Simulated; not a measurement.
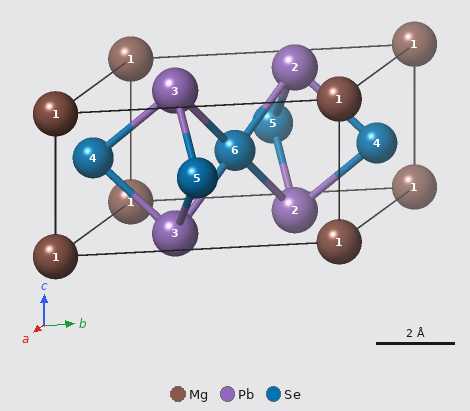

*The structure as given in the input (ball-and-stick view of the cell of the calculation, seen slightly off an axis; atoms are numbered from 1 in the order of the input). An atom can appear more than once, as a periodic image.*

# Geometry relaxation of MgPb2Se3 (part 1 of 2)

- system: MgPb2Se3 (P6/mmm, 6 atoms in the cell)
- method: DFT, r2SCAN+rVV10, plane waves, PAW, no spin polarisation

The structure was built on a prototype by a generator; it need not be a known phase. The geometry comes from this level: PBEsol. Figures and captions count atoms from 1; the log counts them from 0 in places.

Input file:
```yaml
crystal:
  lattice:
    - [7.6208962342, 3.1e-09, 0.0]
    - [-3.8104481197, 6.5998897369, 0.0]
    - [0.0, 0.0, 3.7736678057]
  atoms:
    - { symbol: Mg, position: [0.0, 0.0, 0.0] }
    - { symbol: Pb, position: [0.3333333333, 0.6666666667, 0.0] }
    - { symbol: Pb, position: [0.6666666667, 0.3333333333, 0.0] }
    - { symbol: Se, position: [0.5, 0.0, 0.5] }
    - { symbol: Se, position: [0.0, 0.5, 0.5] }
    - { symbol: Se, position: [0.5, 0.5, 0.5] }
kpoints:
  mp_grid: { grid: [6, 6, 6] }
hamiltonian:
  xc: r2scan
  dispersion: rvv10
scf:
  occupations: { method: fermi_dirac, width: 0.03 }
relax:
  f_tol: 0.01
  cell: {}
  max_steps: 120
```

Machine: 2 threads of Arm Neoverse V1, 24 GiB of memory available, shared host.

Run as:
```bash
dft run input.yaml --threads 2 --pin off --max-ram 2211MiB --backend cpu --events-out ev --progress --plain --runs-dir out
```

Log:
```
Engine: dft, aarch64-unknown-linux-gnu
Pseudopotentials: kind: paw
Pseudopotential: Mg, paw, valence charge 10, recommended cutoff 500 eV (meta_gga), Mg.paw
Pseudopotential: Pb, paw, valence charge 14, recommended cutoff 500 eV (meta_gga), Pb.paw
Pseudopotential: Se, paw, valence charge 16, recommended cutoff 500 eV (meta_gga), Se.paw
Functional definition: r2SCAN+rVV10
  parameter k0 = 0.174
  parameter k1 = 0.065
  parameter a1 = 4.9479
  exchange = r2scan_x(k0 = k0, k1 = k1, a1 = a1)
  correlation = r2scan_c + rvv10(11.95, 0.0093)
Crystal: 6 atoms, lattice volume = 189.804 Å³
Basis set: ecut = 500 eV, 4801 PW (Γ), exchange–correlation on 256×256×128 points (64 copies of the dense FFT grid, shifted against one another)
Bands: 52, of which v1, the nominal top of the filled ones, is band 43 counted from 1 (42 counted from 0)
Symmetry: 24 space group operations
Space group: P6/mmm (ITA 191), of the structure as read, at distance tolerance 5.7e-5 Å
k-points: 28 of 216
Non-local potential: Mg, projectors of the file, l = 0: 3, l = 1: 2, l = 2: 1
Non-local potential: Pb, projectors of the file, l = 0: 2, l = 1: 2, l = 2: 2, l = 3: 2
Non-local potential: Se, projectors of the file, l = 0: 2, l = 1: 2, l = 2: 3, l = 3: 1
PAW form: soft (Blöchl's): semilocal exchange-correlation on the pseudo side does not see the compensation charge
rVV10 density: all electrons in the spheres
PAW frozen core: Mg, regenerated for the run's functional (the file was generated under x = pbe(κ = 0.804, μ = 0.2195149727645171), c = pbe(β = 0.06672455060314922))
PAW frozen core: Pb, regenerated for the run's functional (the file was generated under x = pbe(κ = 0.804, μ = 0.2195149727645171), c = pbe(β = 0.06672455060314922))
PAW frozen core: Se, regenerated for the run's functional (the file was generated under x = pbe(κ = 0.804, μ = 0.2195149727645171), c = pbe(β = 0.06672455060314922))
PAW one-centre angular grid: Mg, 302 points (default); XC on 224 Gauss nodes
PAW one-centre angular grid: Pb, 590 points (default); XC on 160 Gauss nodes
PAW one-centre angular grid: Se, 590 points (default); XC on 160 Gauss nodes
Initial density: superposition of atomic densities (neutral atoms: chi_scale 0, normalization atom), corrected by the library's trained network
Initial wavefunctions: pseudopotential atomic-orbital guess
Functional: x = r2scan, c = r2scan + rvv10(b = 11.95, C = 0.0093); τ floored in thin density (d = 2e-4 eV/Å³)
SCF iter   1: F=—  HF=-42191.855393 eV  |F-HF|=—  |Δ(HF+E_count)|=         —  Δρ=6.09e-3  dr2=6.81e-2  dr2_τ=8.62e-3  ethr=1.77e-3  ⟨swp⟩=7.2  Hψ=5611  notcnv=0  defer=7
preconditioner: auto → LDOS  [metal: Δε(μ)=0.069 eV  Ē_g=13.976 eV  σ=0.030 eV  W_gap=0.42  n_scr=44 (ndim 8)  ℏωp=18.7 eV  f_vac=0.053  D(μ)=1.78/eV (n_scr^D=6)  β→1.0]
SCF iter   2: F=—  HF=-42191.889672 eV  |F-HF|=—  |Δ(HF+E_count)|=   3.43e-2  Δρ=2.47e-3  dr2=1.15e-2  dr2_τ=5.93e-4  ethr=7.91e-5  ⟨swp⟩=3.0  Hψ=3214  notcnv=0  defer=70
SCF iter   3: F=—  HF=-42191.882516 eV  |F-HF|=—  |Δ(HF+E_count)|=   7.16e-3  Δρ=7.47e-4  dr2=1.54e-3  dr2_τ=2.03e-5  ethr=1.34e-5  ⟨swp⟩=2.4  Hψ=2789  notcnv=0  defer=70
SCF iter   4: F=—  HF=-42191.882208 eV  |F-HF|=—  |Δ(HF+E_count)|=   3.08e-4  Δρ=2.32e-4  dr2=6.76e-5  dr2_τ=3.28e-6  ethr=1.79e-6  ⟨swp⟩=2.0  Hψ=2564  notcnv=0  defer=70
SCF iter   5: F=—  HF=-42191.882108 eV  |F-HF|=—  |Δ(HF+E_count)|=   9.98e-5  Δρ=2.82e-5  dr2=2.25e-6  dr2_τ=1.11e-7  ethr=7.86e-8  ⟨swp⟩=2.0  Hψ=2590  notcnv=0  defer=70
SCF iter   6: F=—  HF=-42191.882109 eV  |F-HF|=—  |Δ(HF+E_count)|=   1.37e-6  Δρ=1.01e-5  dr2=3.12e-7  dr2_τ=4.86e-9  ethr=2.62e-9  ⟨swp⟩=2.0  Hψ=2570  notcnv=0  defer=70
SCF iter   7: F=-42191.882110 eV  HF=-42191.882110 eV  |F-HF|=2.99e-9  |Δ(HF+E_count)|=   1.93e-7  Δρ=3.36e-6  dr2=1.73e-8  dr2_τ=1.38e-9  ethr=1.16e-10  ⟨swp⟩=5.0  Hψ=4907  notcnv=0
SCF 1 converged in 7 iterations: F = -42191.882110 eV  dr2 = 1.73e-8
  greatest PAW one-centre occupation: 1.000 electrons in one spin orbital (limit 2), on the Mg atom at site 0 (counted from 0), in its partial waves of l = 0
relax step   1: F+E_penalty+E_count = -42191.88210955 eV  Δ(F+E_penalty+E_count) = +0.000e0 eV  max|allowed force component| = 1.118e-17 eV/Å  Δτ_max = 0.0000 Å  P = +0.787 GPa  Ω = 189.804 Å³  (7 SCF iters, dr2 threshold 1.00e-7 eV, accepted)
Crystal: 6 atoms, lattice volume = 193.752 Å³
Basis set: ecut = 500 eV, 4915 PW (Γ), exchange–correlation on 256×256×128 points (64 copies of the dense FFT grid, shifted against one another)
rVV10 density: all electrons in the spheres
Initial density: handed on by an earlier stage of this run
Initial wavefunctions: those handed on with the density
iter 1 solved again at ethr=3.24e-6 eV; its pass at ethr=3.10e-3 eV (dr2=2.78e-3 eV) is discarded
SCF iter   1: F=—  HF=-42191.871645 eV  |F-HF|=—  |Δ(HF+E_count)|=         —  Δρ=7.17e-4  dr2=2.72e-3  dr2_τ=6.16e-3  ethr=3.24e-6  ⟨swp⟩=3.0  Hψ=6638  notcnv=0
preconditioner: auto → LDOS  [metal: Δε(μ)=0.068 eV  Ē_g=13.868 eV  σ=0.030 eV  W_gap=0.42  n_scr=44 (ndim 8)  ℏωp=18.5 eV  f_vac=0.062  D(μ)=1.87/eV (n_scr^D=6)  β→1.0]
SCF iter   2: F=—  HF=-42191.892806 eV  |F-HF|=—  |Δ(HF+E_count)|=   2.12e-2  Δρ=5.60e-4  dr2=1.77e-3  dr2_τ=4.73e-5  ethr=3.16e-6  ⟨swp⟩=2.9  Hψ=2668  notcnv=0
SCF iter   3: F=—  HF=-42191.892432 eV  |F-HF|=—  |Δ(HF+E_count)|=   3.73e-4  Δρ=1.64e-4  dr2=9.84e-5  dr2_τ=1.23e-6  ethr=2.06e-6  ⟨swp⟩=2.0  Hψ=1590  notcnv=0
SCF iter   4: F=—  HF=-42191.892314 eV  |F-HF|=—  |Δ(HF+E_count)|=   1.18e-4  Δρ=4.61e-5  dr2=8.21e-6  dr2_τ=1.70e-7  ethr=1.14e-7  ⟨swp⟩=2.0  Hψ=1824  notcnv=0
SCF iter   5: F=-42191.892313 eV  HF=-42191.892313 eV  |F-HF|=2.39e-7  |Δ(HF+E_count)|=   7.80e-7  Δρ=6.96e-6  dr2=9.19e-8  dr2_τ=8.06e-9  ethr=6.98e-10  ⟨swp⟩=3.5  Hψ=6576  notcnv=0
SCF 2 converged in 5 iterations: F = -42191.892313 eV  dr2 = 9.19e-8
relax step   2: F+E_penalty+E_count = -42191.89231295 eV  Δ(F+E_penalty+E_count) = -1.020e-2 eV  max|allowed force component| = 2.313e-17 eV/Å  Δτ_max = 0.0000 Å  P = -0.020 GPa  Ω = 193.752 Å³  energy of the carried Pulay correction = -1.465e-4 eV  (5 SCF iters, dr2 threshold 6.00e-7 eV, accepted)
Crystal: 6 atoms, lattice volume = 193.821 Å³
Basis set: ecut = 500 eV, 4903 PW (Γ), exchange–correlation on 256×256×128 points (64 copies of the dense FFT grid, shifted against one another)
rVV10 density: all electrons in the spheres
iter 1 solved again at ethr=1.29e-7 eV; its pass at ethr=3.10e-3 eV (dr2=1.11e-4 eV) is discarded
SCF iter   1: F=—  HF=-42191.892179 eV  |F-HF|=—  |Δ(HF+E_count)|=         —  Δρ=1.50e-4  dr2=8.15e-5  dr2_τ=2.30e-4  ethr=1.29e-7  ⟨swp⟩=3.0  Hψ=6612  notcnv=0
preconditioner: auto → LDOS  [metal: Δε(μ)=0.078 eV  Ē_g=13.869 eV  σ=0.030 eV  W_gap=0.49  n_scr=44 (ndim 8)  ℏωp=18.5 eV  f_vac=0.061  D(μ)=1.92/eV (n_scr^D=6)  β→1.0]
SCF iter   2: F=—  HF=-42191.892735 eV  |F-HF|=—  |Δ(HF+E_count)|=   5.57e-4  Δρ=5.56e-5  dr2=6.80e-6  dr2_τ=2.07e-7  ethr=9.48e-8  ⟨swp⟩=2.2  Hψ=2678  notcnv=0
SCF iter   3: F=—  HF=-42191.892632 eV  |F-HF|=—  |Δ(HF+E_count)|=   1.03e-4  Δρ=1.47e-5  dr2=4.63e-7  dr2_τ=1.82e-8  ethr=7.90e-9  ⟨swp⟩=2.0  Hψ=2635  notcnv=0
SCF iter   4: F=—  HF=-42191.892633 eV  |F-HF|=—  |Δ(HF+E_count)|=   3.16e-7  Δρ=5.03e-6  dr2=6.17e-8  dr2_τ=6.00e-9  ethr=8.63e-11  ⟨swp⟩=5.3  Hψ=5524  notcnv=0
SCF iter   5: F=-42191.892632 eV  HF=-42191.892632 eV  |F-HF|=3.00e-9  |Δ(HF+E_count)|=   6.77e-8  Δρ=9.97e-7  dr2=4.20e-9  dr2_τ=1.14e-10  ethr=7.17e-11  ⟨swp⟩=4.9  Hψ=5198  notcnv=0
SCF 3 converged in 5 iterations: F = -42191.892632 eV  dr2 = 4.20e-9
relax step   3: F+E_penalty+E_count = -42191.89263248 eV  Δ(F+E_penalty+E_count) = -3.195e-4 eV  max|allowed force component| = 3.431e-17 eV/Å  Δτ_max = 0.0000 Å  P = +0.014 GPa  Ω = 193.821 Å³  energy of the carried Pulay correction = -1.457e-4 eV  (5 SCF iters, dr2 threshold 7.42e-8 eV, accepted)
Crystal: 6 atoms, lattice volume = 193.833 Å³
rVV10 density: all electrons in the spheres
iter 1 solved again at ethr=8.03e-9 eV; its pass at ethr=3.10e-3 eV (dr2=6.91e-6 eV) is discarded
SCF iter   1: F=—  HF=-42191.892636 eV  |F-HF|=—  |Δ(HF+E_count)|=         —  Δρ=3.55e-5  dr2=5.45e-6  dr2_τ=1.29e-5  ethr=8.03e-9  ⟨swp⟩=3.0  Hψ=6233  notcnv=0
preconditioner: auto → LDOS  [metal: Δε(μ)=0.074 eV  Ē_g=13.870 eV  σ=0.030 eV  W_gap=0.46  n_scr=44 (ndim 8)  ℏωp=18.5 eV  f_vac=0.061  D(μ)=1.92/eV (n_scr^D=6)  β→1.0]
SCF iter   2: F=—  HF=-42191.892667 eV  |F-HF|=—  |Δ(HF+E_count)|=   3.11e-5  Δρ=1.38e-5  dr2=6.28e-7  dr2_τ=9.53e-9  ethr=6.33e-9  ⟨swp⟩=2.4  Hψ=2150  notcnv=0
SCF iter   3: F=—  HF=-42191.892667 eV  |F-HF|=—  |Δ(HF+E_count)|=   9.82e-8  Δρ=3.73e-6  dr2=4.24e-8  dr2_τ=8.28e-10  ethr=7.30e-10  ⟨swp⟩=2.0  Hψ=1985  notcnv=0
SCF iter   4: F=-42191.892667 eV  HF=-42191.892667 eV  |F-HF|=3.89e-9  |Δ(HF+E_count)|=   1.83e-8  Δρ=1.31e-6  dr2=4.63e-9  dr2_τ=9.80e-11  ethr=1.14e-11  ⟨swp⟩=5.0  Hψ=5331  notcnv=0
SCF 4 converged in 4 iterations: F = -42191.892667 eV  dr2 = 4.63e-9
relax step   4: F+E_penalty+E_count = -42191.89266696 eV  Δ(F+E_penalty+E_count) = -3.448e-5 eV  max|allowed force component| = 1.041e-17 eV/Å  Δτ_max = 0.0000 Å  P = -0.000 GPa  Ω = 193.833 Å³  energy of the carried Pulay correction = -1.469e-4 eV  (4 SCF iters, dr2 threshold 9.82e-9 eV, accepted)
rVV10 density: all electrons in the spheres
Initial wavefunctions: pseudopotential atomic-orbital guess (no wavefunctions were taken with the density)
iter 1 solved again at ethr=7.15e-8 eV; its pass at ethr=3.10e-3 eV (dr2=6.15e-5 eV) is discarded
SCF iter   1: F=—  HF=-42191.892904 eV  |F-HF|=—  |Δ(HF+E_count)|=         —  Δρ=2.89e-5  dr2=6.20e-8  dr2_τ=1.35e-7  ethr=7.15e-8  ⟨swp⟩=3.6  Hψ=9659  notcnv=0
preconditioner: auto → LDOS  [metal: Δε(μ)=0.074 eV  Ē_g=13.869 eV  σ=0.030 eV  W_gap=0.46  n_scr=44 (ndim 8)  ℏωp=18.5 eV  f_vac=0.061  D(μ)=1.93/eV (n_scr^D=6)  β→1.0]
SCF iter   2: F=—  HF=-42191.892826 eV  |F-HF|=—  |Δ(HF+E_count)|=   7.80e-5  Δρ=3.05e-6  dr2=2.12e-8  dr2_τ=4.35e-10  ethr=7.21e-11  ⟨swp⟩=3.0  Hψ=2980  notcnv=0
SCF iter   3: F=—  HF=-42191.892826 eV  |F-HF|=—  |Δ(HF+E_count)|=   2.44e-8  Δρ=1.31e-6  dr2=4.44e-9  dr2_τ=8.66e-10  ethr=2.47e-11  ⟨swp⟩=2.0  Hψ=2636  notcnv=0
SCF iter   4: F=—  HF=-42191.892826 eV  |F-HF|=—  |Δ(HF+E_count)|=   2.72e-8  Δρ=3.84e-7  dr2=4.34e-10  dr2_τ=2.28e-11  ethr=5.16e-12  ⟨swp⟩=2.0  Hψ=2640  notcnv=0
SCF iter   5: F=-42191.892826 eV  HF=-42191.892826 eV  |F-HF|=1.46e-11  |Δ(HF+E_count)|=  1.96e-10  Δρ=8.07e-8  dr2=1.56e-11  dr2_τ=2.81e-13  ethr=1.00e-12  ⟨swp⟩=3.1  Hψ=5721  notcnv=0
SCF 5 converged in 5 iterations: F = -42191.892826 eV  dr2 = 1.56e-11
relax step   5: F+E_penalty+E_count = -42191.89282553 eV  Δ(F+E_penalty+E_count) = -1.586e-4 eV  max|allowed force component| = 9.252e-18 eV/Å  Δτ_max = 0.0000 Å  P = +0.001 GPa  Ω = 193.833 Å³  stress off target by 1.04e-3 GPa  SCF on the basis re-selected at this cell (its energy is not comparable with the rows above)  (5 SCF iters)
```

Time and hardware: the r2SCAN+rVV10 relaxation behind this (6 atoms in its input) took 1.8 min (wall time) on 2 threads of Arm Neoverse V1. The machine was shared, so the time is rough. The program was a development build.
